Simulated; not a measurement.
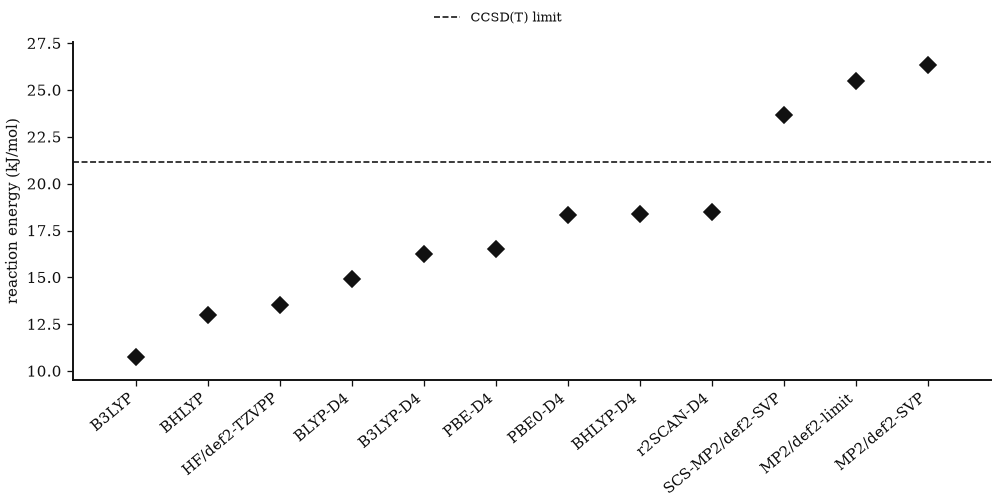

Electronic reaction energy of C₂H₆SZn (CS[CH2][ZnH]) + CH₃F (CF) → CH₃FZn (F[CH2][ZnH]) + C₂H₆S (CSC) (SMILES in brackets) at several levels (functionals in def2-TZVPP unless a basis is named), isolated molecules at PBE0-D4 triple-zeta geometries, minima by their frequencies, no zero-point or thermal terms. The line is frozen-core CCSD(T) at the basis limit (MP2 extrapolated from triple and quadruple zeta, plus CCSD(T) less MP2 in a smaller set). Choice of cores on heavy atoms: Zn/Cu 3s3p. No dispersion term is added to B3LYP and BHLYP. The distance of SCS-MP2/def2-SVP and MP2/def2-SVP to the limit includes basis error.

What do zero-point energy and temperature add?

Answer. Zero-point change −0.1 kJ/mol; at 298.15 K and 1 bar the CCSD(T) limit plus thermal terms gives an enthalpy of reaction of 20.1 and a free energy of 19.6 kJ/mol (harmonic PBE0-D4 modes, ideal gas).

Give the values.

Answer.
```tsv
level	kJ/mol	less CCSD(T) limit
B3LYP	10.8	−10.4
BHLYP	13.0	−8.2
HF/def2-TZVPP	13.5	−7.7
BLYP-D4	14.9	−6.3
B3LYP-D4	16.3	−4.9
PBE-D4	16.5	−4.7
PBE0-D4	18.3	−2.9
BHLYP-D4	18.4	−2.8
r2SCAN-D4	18.5	−2.7
SCS-MP2/def2-SVP	23.7	2.5
MP2/def2-limit	25.5	4.3
MP2/def2-SVP	26.3	5.1
CCSD(T) limit	21.2	0.0
```

Known limits of this run: no scalar relativity up to krypton; one conformer of each flexible molecule.
